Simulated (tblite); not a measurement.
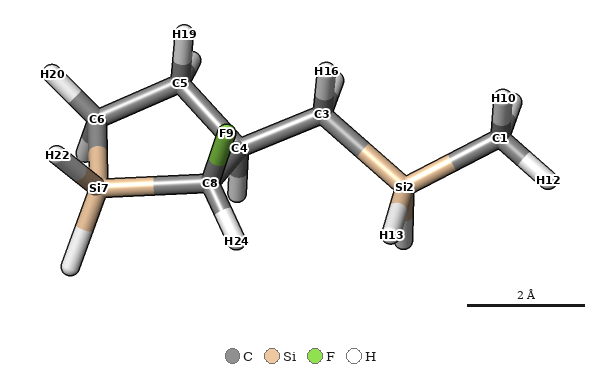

Figure 1. The starting structure (stick view, seen at a tilt; atoms are numbered from 1 in the order of the input).

## Geometry relaxation, with input and output: C₆H₁₅FSi₂ (part 1 of 4)

System: C₆H₁₅FSi₂.
Method: GFN2-xTB geometry optimisation, gas phase (tblite 0.8.0).

**What the program printed**
```
step      E/eV     max force
  0    -780.21127    1.720
  1    -780.32046    0.496
  2    -780.34386    0.330
  3    -780.36047    0.280
  4    -780.36939    0.223
  5    -780.37795    0.202
  6    -780.38335    0.179
  7    -780.38751    0.163
  8    -780.39026    0.120
  9    -780.39217    0.078
 10    -780.39337    0.088
 11    -780.39427    0.096
 12    -780.39502    0.067
 13    -780.39559    0.041
 14    -780.39598    0.043
 15    -780.39632    0.050
 16    -780.39673    0.046
 17    -780.39725    0.054
 18    -780.39775    0.052
 19    -780.39814    0.051
 20    -780.39846    0.041
 21    -780.39876    0.044
 22    -780.39907    0.038
 23    -780.39934    0.031
 24    -780.39959    0.033
 25    -780.39990    0.043
 26    -780.40024    0.047
 27    -780.40052    0.035
 28    -780.40069    0.026
 29    -780.40082    0.026
 30    -780.40099    0.038
 31    -780.40118    0.037
 32    -780.40136    0.032
 33    -780.40150    0.026
 34    -780.40162    0.025
 35    -780.40176    0.033
 36    -780.40191    0.030
 37    -780.40203    0.024
 38    -780.40215    0.028
 39    -780.40229    0.037
 40    -780.40249    0.038
 41    -780.40272    0.034
 42    -780.40294    0.028
 43    -780.40316    0.034
 44    -780.40340    0.042
 45    -780.40369    0.048
 46    -780.40400    0.038
 47    -780.40427    0.031
 48    -780.40451    0.031
 49    -780.40477    0.034
 50    -780.40505    0.041
 51    -780.40533    0.037
 52    -780.40558    0.029
 53    -780.40582    0.029
 54    -780.40604    0.031
 55    -780.40623    0.024
 56    -780.40639    0.025
 57    -780.40655    0.024
 58    -780.40673    0.025
 59    -780.40691    0.025
 60    -780.40706    0.026
 61    -780.40719    0.027
 62    -780.40735    0.025
 63    -780.40752    0.026
 64    -780.40765    0.023
 65    -780.40774    0.022
 66    -780.40782    0.021
 67    -780.40794    0.026
 68    -780.40809    0.036
 69    -780.40826    0.036
 70    -780.40841    0.027
 71    -780.40858    0.030
 72    -780.40879    0.037
 73    -780.40906    0.041
 74    -780.40930    0.040
 75    -780.40950    0.030
 76    -780.40967    0.041
 77    -780.40987    0.044
 78    -780.41015    0.038
 79    -780.41035    0.033
 80    -780.41051    0.032
 81    -780.41068    0.034
 82    -780.41087    0.042
 83    -780.41107    0.033
 84    -780.41121    0.032
 85    -780.41130    0.021
 86    -780.41138    0.021
 87    -780.41148    0.024
 88    -780.41161    0.032
 89    -780.41172    0.029
 90    -780.41179    0.017
 91    -780.41184    0.015
 92    -780.41189    0.019
 93    -780.41198    0.030
 94    -780.41208    0.028
 95    -780.41217    0.020
 96    -780.41225    0.020
 97    -780.41232    0.019
 98    -780.41240    0.028
 99    -780.41252    0.026
100    -780.41265    0.027
101    -780.41275    0.024
102    -780.41285    0.020
103    -780.41295    0.022
104    -780.41306    0.026
105    -780.41318    0.030
106    -780.41331    0.023
107    -780.41343    0.024
108    -780.41354    0.029
109    -780.41365    0.021
110    -780.41375    0.024
111    -780.41386    0.020
112    -780.41396    0.024
113    -780.41405    0.023
114    -780.41413    0.019
115    -780.41421    0.015
116    -780.41427    0.016
117    -780.41433    0.016
118    -780.41441    0.018
119    -780.41448    0.018
120    -780.41453    0.014
121    -780.41456    0.011
122    -780.41459    0.009
```

**Trajectory as extended XYZ (Å, eV, eV/Å), 34 of the 123 frames kept, from step=0 to step=122**
```
24
Properties=species:S:1:pos:R:3:forces:R:3 step=0 energy=-780.21127
C    -3.9529   -0.5012   -0.0973   -1.5870   0.3360   0.3750
Si   -2.2254   -0.8592   -0.6103    1.3960  -0.7680  -0.6470
C    -0.9721   -0.0248    0.5370   -0.2600   0.4460   0.0260
C     0.5061   -0.2139    0.1879    0.1590   0.1110   0.7080
C     1.4045    0.3268    1.3422    0.2030   0.0810  -0.5110
C     2.8711    0.2164    0.8795    0.0910   0.5030  -0.0370
Si    2.8581    0.6341   -0.9939    0.7350   0.0150   0.3900
C     0.9581    0.5113   -1.0980    0.2400  -1.2960   0.0500
F     0.4679    1.7750   -1.0948   -0.6270   0.9190  -0.2270
H    -4.1707    0.5748   -0.1312    0.0110  -0.3410   0.0160
H    -4.1595   -0.8406    0.9234    0.0200   0.0930  -0.2360
H    -4.6795   -1.0020   -0.7555    0.2940   0.2280   0.2750
H    -1.9944   -0.4196   -1.9882   -0.0530   0.0260  -0.1060
H    -1.9735   -2.3288   -0.5620   -0.0640   0.2550  -0.0140
H    -1.1697   -0.3957    1.5469    0.2540  -0.0230   0.0290
H    -1.2160    1.0514    0.5780    0.2780  -0.2550  -0.0370
H     0.7194   -1.2929    0.0964   -0.0450   0.3090  -0.1990
H     1.2515   -0.2322    2.2670   -0.0980  -0.0230  -0.0790
H     1.1553    1.3821    1.5425    0.0370  -0.3420  -0.1600
H     3.5281    0.8993    1.4486   -0.3250  -0.4460  -0.1120
H     3.2334   -0.8022    1.0158    0.0050   0.0560   0.1660
H     3.3835    1.9973   -1.2623   -0.2480  -0.4060  -0.0370
H     3.5493   -0.4333   -1.7480   -0.1540   0.2400  -0.0030
H     0.6157   -0.0024   -2.0162   -0.2630   0.2820   0.3690
24
Properties=species:S:1:pos:R:3:forces:R:3 step=4 energy=-780.36939
C    -3.9731   -0.4966   -0.0911    0.1180  -0.0240  -0.0290
Si   -2.1911   -0.8825   -0.6341   -0.0780   0.1350   0.0100
C    -0.9735   -0.0152    0.5410    0.0400  -0.0120  -0.0190
C     0.5103   -0.2050    0.2131    0.0190   0.0140  -0.1440
C     1.4177    0.3262    1.3291   -0.0470  -0.0040   0.0310
C     2.8757    0.2249    0.8766    0.0280  -0.0570   0.1410
Si    2.8888    0.6306   -0.9701   -0.2000  -0.0670  -0.0560
C     0.9658    0.4880   -1.0806   -0.0270   0.1790  -0.0480
F     0.4445    1.7855   -1.1137   -0.0090  -0.0830  -0.0460
H    -4.1781    0.5699   -0.1296   -0.0070  -0.0350   0.0090
H    -4.1660   -0.8376    0.9226   -0.0060   0.0190  -0.0260
H    -4.6799   -0.9946   -0.7479   -0.0120   0.0240   0.0290
H    -1.9962   -0.4165   -2.0077   -0.0080  -0.0140  -0.0950
H    -1.9724   -2.3302   -0.5636    0.0480  -0.1080  -0.0280
H    -1.1508   -0.3956    1.5501    0.0670   0.0140   0.0400
H    -1.1980    1.0518    0.5749    0.0640   0.0410  -0.0080
H     0.7156   -1.2739    0.0849    0.0070  -0.0140  -0.0370
H     1.2487   -0.2299    2.2524    0.0230  -0.0470   0.0380
H     1.1570    1.3661    1.5277    0.0140   0.0870  -0.0610
H     3.5157    0.8799    1.4572    0.0470   0.0350   0.1810
H     3.2323   -0.7912    1.0297    0.0500  -0.1000   0.1000
H     3.3662    1.9742   -1.2691   -0.0400   0.0420  -0.0790
H     3.5414   -0.4177   -1.7531    0.0180   0.0100  -0.0940
H     0.5877    0.0093   -1.9910   -0.1090  -0.0360   0.1910
24
Properties=species:S:1:pos:R:3:forces:R:3 step=7 energy=-780.38751
C    -3.9647   -0.4980   -0.0927   -0.0830   0.0220   0.0070
Si   -2.1879   -0.8784   -0.6421    0.0480  -0.0350   0.0020
C    -0.9681   -0.0133    0.5406    0.0020   0.0200  -0.0210
C     0.5138   -0.2000    0.2089    0.0080  -0.0230   0.0470
C     1.4182    0.3252    1.3296    0.0040   0.0060   0.0270
C     2.8814    0.2199    0.8904    0.0210  -0.0110   0.0180
Si    2.8805    0.6228   -0.9658    0.0110   0.0220  -0.0070
C     0.9636    0.4998   -1.0770   -0.0790  -0.0580  -0.0340
F     0.4330    1.7832   -1.1266   -0.0360   0.1570   0.0270
H    -4.1816    0.5659   -0.1280    0.0490   0.0140  -0.0050
H    -4.1684   -0.8348    0.9204    0.0670  -0.0120  -0.0070
H    -4.6821   -0.9900   -0.7428    0.0290  -0.0210  -0.0170
H    -1.9983   -0.4178   -2.0264   -0.0190  -0.0480   0.0480
H    -1.9660   -2.3395   -0.5686    0.0190   0.1240  -0.0440
H    -1.1344   -0.3928    1.5542    0.0110   0.0340  -0.0460
H    -1.1829    1.0574    0.5731    0.0110  -0.0170   0.0100
H     0.7156   -1.2682    0.0745    0.0400  -0.0320  -0.0450
H     1.2495   -0.2337    2.2506   -0.0300   0.0070   0.0630
H     1.1598    1.3696    1.5143    0.0250   0.0220   0.0120
H     3.5159    0.8757    1.4834   -0.0120  -0.0200   0.0450
H     3.2376   -0.7976    1.0487    0.0210  -0.0410   0.0650
H     3.3527    1.9682   -1.2819   -0.0480   0.0000  -0.0340
H     3.5397   -0.4098   -1.7673   -0.0210   0.0050  -0.0440
H     0.5615    0.0061   -1.9618   -0.0360  -0.1160  -0.0650
24
Properties=species:S:1:pos:R:3:forces:R:3 step=11 energy=-780.39427
C    -3.9652   -0.4969   -0.0939    0.0320   0.0010  -0.0040
Si   -2.1853   -0.8757   -0.6425   -0.0190   0.0470   0.0170
C    -0.9649   -0.0115    0.5380    0.0050   0.0030   0.0140
C     0.5160   -0.2005    0.2105   -0.0010   0.0060  -0.0240
C     1.4197    0.3244    1.3337   -0.0100  -0.0130  -0.0120
C     2.8850    0.2146    0.8976   -0.0200  -0.0140  -0.0040
Si    2.8761    0.6211   -0.9639   -0.0290  -0.0120   0.0090
C     0.9534    0.5009   -1.0798    0.0370  -0.0090   0.0030
F     0.4267    1.7929   -1.1278    0.0150  -0.0950   0.0020
H    -4.1761    0.5681   -0.1285    0.0130   0.0000  -0.0040
H    -4.1594   -0.8360    0.9198    0.0280  -0.0030  -0.0050
H    -4.6798   -0.9920   -0.7444    0.0190   0.0020   0.0000
H    -2.0019   -0.4253   -2.0274   -0.0060  -0.0060  -0.0080
H    -1.9592   -2.3287   -0.5773    0.0330  -0.0090  -0.0180
H    -1.1286   -0.3876    1.5510   -0.0330  -0.0060   0.0210
H    -1.1759    1.0589    0.5730    0.0000   0.0130  -0.0090
H     0.7217   -1.2684    0.0651    0.0160   0.0230   0.0060
H     1.2450   -0.2313    2.2578   -0.0170   0.0380   0.0040
H     1.1654    1.3722    1.5119    0.0220  -0.0200   0.0190
H     3.5138    0.8703    1.4986   -0.0070  -0.0150  -0.0190
H     3.2417   -0.8032    1.0649   -0.0070   0.0080   0.0060
H     3.3395    1.9668   -1.2920   -0.0390   0.0020  -0.0070
H     3.5342   -0.4050   -1.7784   -0.0380   0.0160  -0.0030
H     0.5464   -0.0081   -1.9583    0.0040   0.0430   0.0170
24
Properties=species:S:1:pos:R:3:forces:R:3 step=15 energy=-780.39632
C    -3.9615   -0.4957   -0.0945    0.0170   0.0020   0.0020
Si   -2.1839   -0.8702   -0.6417    0.0330  -0.0240  -0.0290
C    -0.9638   -0.0097    0.5397   -0.0100   0.0020   0.0030
C     0.5161   -0.2007    0.2104   -0.0080  -0.0120   0.0310
C     1.4188    0.3229    1.3339    0.0030   0.0140   0.0150
C     2.8833    0.2105    0.8992    0.0050  -0.0050   0.0020
Si    2.8722    0.6193   -0.9618    0.0130  -0.0010   0.0010
C     0.9542    0.4970   -1.0795   -0.0230  -0.0060   0.0150
F     0.4256    1.7850   -1.1275   -0.0090   0.0340   0.0000
H    -4.1718    0.5692   -0.1292   -0.0050   0.0020   0.0050
H    -4.1506   -0.8369    0.9190    0.0030   0.0050   0.0050
H    -4.6747   -0.9923   -0.7451    0.0110   0.0060   0.0050
H    -2.0044   -0.4287   -2.0291    0.0010   0.0180  -0.0190
H    -1.9503   -2.3236   -0.5842    0.0230   0.0030  -0.0050
H    -1.1324   -0.3861    1.5526   -0.0090   0.0090   0.0000
H    -1.1731    1.0615    0.5718    0.0060   0.0040   0.0050
H     0.7266   -1.2664    0.0631   -0.0120  -0.0250   0.0250
H     1.2397   -0.2246    2.2615   -0.0070  -0.0130   0.0010
H     1.1712    1.3709    1.5141   -0.0070   0.0240  -0.0110
H     3.5117    0.8661    1.4998    0.0050   0.0100  -0.0140
H     3.2416   -0.8053    1.0714   -0.0100  -0.0210  -0.0160
H     3.3263    1.9663   -1.2964   -0.0280   0.0080   0.0070
H     3.5250   -0.4012   -1.7835   -0.0080  -0.0170  -0.0140
H     0.5425   -0.0077   -1.9566    0.0160  -0.0160  -0.0150
24
Properties=species:S:1:pos:R:3:forces:R:3 step=18 energy=-780.39775
C    -3.9538   -0.4943   -0.0944    0.0200  -0.0070  -0.0070
Si   -2.1767   -0.8689   -0.6467   -0.0150   0.0060  -0.0140
C    -0.9651   -0.0078    0.5424    0.0060  -0.0130  -0.0150
C     0.5144   -0.2033    0.2146    0.0040   0.0140   0.0200
C     1.4170    0.3245    1.3367    0.0340  -0.0040   0.0070
C     2.8821    0.2059    0.9013    0.0030   0.0080  -0.0250
Si    2.8689    0.6171   -0.9611    0.0120  -0.0110   0.0180
C     0.9523    0.4930   -1.0764   -0.0300   0.0270   0.0070
F     0.4237    1.7821   -1.1269   -0.0040   0.0110   0.0130
H    -4.1690    0.5694   -0.1286    0.0150   0.0160   0.0050
H    -4.1425   -0.8361    0.9187    0.0100  -0.0010   0.0160
H    -4.6671   -0.9906   -0.7438   -0.0080  -0.0160  -0.0130
H    -2.0059   -0.4265   -2.0357    0.0110   0.0170  -0.0010
H    -1.9370   -2.3210   -0.5909    0.0180  -0.0020  -0.0060
H    -1.1391   -0.3832    1.5552   -0.0010   0.0160  -0.0180
H    -1.1699    1.0646    0.5717   -0.0010  -0.0130   0.0080
H     0.7274   -1.2699    0.0688   -0.0330   0.0140   0.0370
H     1.2342   -0.2217    2.2650    0.0090   0.0080  -0.0040
H     1.1744    1.3755    1.5138   -0.0120  -0.0250  -0.0210
H     3.5121    0.8656    1.4968    0.0000  -0.0320  -0.0080
H     3.2390   -0.8122    1.0720   -0.0230   0.0380  -0.0070
H     3.3091    1.9685   -1.2979   -0.0110  -0.0030   0.0120
H     3.5153   -0.4021   -1.7904    0.0010  -0.0050  -0.0010
H     0.5444   -0.0086   -1.9566   -0.0050  -0.0410  -0.0040
24
Properties=species:S:1:pos:R:3:forces:R:3 step=22 energy=-780.39907
C    -3.9466   -0.4941   -0.0950   -0.0170  -0.0030   0.0000
Si   -2.1720   -0.8669   -0.6533    0.0100  -0.0010   0.0040
C    -0.9657   -0.0070    0.5422   -0.0120   0.0180   0.0020
C     0.5135   -0.2028    0.2199   -0.0100  -0.0050  -0.0130
C     1.4186    0.3254    1.3388   -0.0260   0.0080  -0.0130
C     2.8810    0.2040    0.8995   -0.0030   0.0040   0.0050
Si    2.8656    0.6138   -0.9606   -0.0190   0.0090  -0.0290
C     0.9482    0.4916   -1.0735    0.0200  -0.0270  -0.0030
F     0.4205    1.7809   -1.1241   -0.0090  -0.0190  -0.0040
H    -4.1624    0.5704   -0.1273    0.0180  -0.0140  -0.0040
H    -4.1324   -0.8353    0.9196    0.0130  -0.0030  -0.0120
H    -4.6611   -0.9915   -0.7436   -0.0010   0.0020   0.0110
H    -2.0047   -0.4206   -2.0419    0.0110   0.0130   0.0080
H    -1.9218   -2.3185   -0.5983    0.0030   0.0160  -0.0120
H    -1.1456   -0.3788    1.5546   -0.0010  -0.0140  -0.0010
H    -1.1680    1.0651    0.5727   -0.0190   0.0140  -0.0080
H     0.7216   -1.2704    0.0811   -0.0040  -0.0070  -0.0010
H     1.2329   -0.2176    2.2680    0.0280   0.0070   0.0060
H     1.1751    1.3759    1.5099   -0.0040   0.0170   0.0050
H     3.5143    0.8598    1.4937    0.0200   0.0000   0.0110
H     3.2331   -0.8137    1.0711    0.0050  -0.0220  -0.0060
H     3.2923    1.9695   -1.2961    0.0110  -0.0010   0.0090
H     3.5072   -0.4038   -1.7959    0.0060   0.0030   0.0090
H     0.5449   -0.0158   -1.9540   -0.0210   0.0040   0.0320
24
Properties=species:S:1:pos:R:3:forces:R:3 step=26 energy=-780.40024
C    -3.9405   -0.4956   -0.0965    0.0270  -0.0080  -0.0040
Si   -2.1667   -0.8636   -0.6590   -0.0020   0.0100  -0.0060
C    -0.9690   -0.0024    0.5425    0.0030  -0.0040   0.0110
C     0.5101   -0.2033    0.2241    0.0030  -0.0030   0.0330
C     1.4170    0.3287    1.3391    0.0340   0.0100   0.0210
C     2.8797    0.2025    0.8977    0.0060  -0.0100  -0.0060
Si    2.8595    0.6121   -0.9642    0.0270  -0.0030   0.0380
C     0.9457    0.4852   -1.0705   -0.0360   0.0010   0.0070
F     0.4152    1.7737   -1.1226   -0.0010  -0.0060  -0.0150
H    -4.1509    0.5692   -0.1273   -0.0120   0.0040  -0.0080
H    -4.1189   -0.8359    0.9189   -0.0040  -0.0120   0.0090
H    -4.6573   -0.9928   -0.7415   -0.0160   0.0020   0.0020
H    -1.9998   -0.4104   -2.0451    0.0070   0.0130   0.0030
H    -1.9054   -2.3121   -0.6097   -0.0010  -0.0070  -0.0120
H    -1.1523   -0.3776    1.5530   -0.0050   0.0040   0.0040
H    -1.1718    1.0698    0.5716   -0.0080   0.0060   0.0020
H     0.7141   -1.2725    0.0932    0.0040  -0.0060  -0.0140
H     1.2393   -0.2107    2.2721   -0.0050   0.0110   0.0000
H     1.1742    1.3802    1.5070    0.0050   0.0070   0.0040
H     3.5205    0.8522    1.4928   -0.0200  -0.0070  -0.0140
H     3.2270   -0.8184    1.0678   -0.0120   0.0080  -0.0170
H     3.2795    1.9708   -1.2921    0.0190   0.0100  -0.0060
H     3.5016   -0.4047   -1.7990    0.0130   0.0020   0.0000
H     0.5374   -0.0245   -1.9449   -0.0270  -0.0210  -0.0310
```

The GFN2-xTB geometry optimisation behind this (24 atoms in its input) took 2.2 s of wall time on one thread of Arm Neoverse N1, with a peak memory of 0.18 GiB. The host was shared with other jobs, which can slow a run.
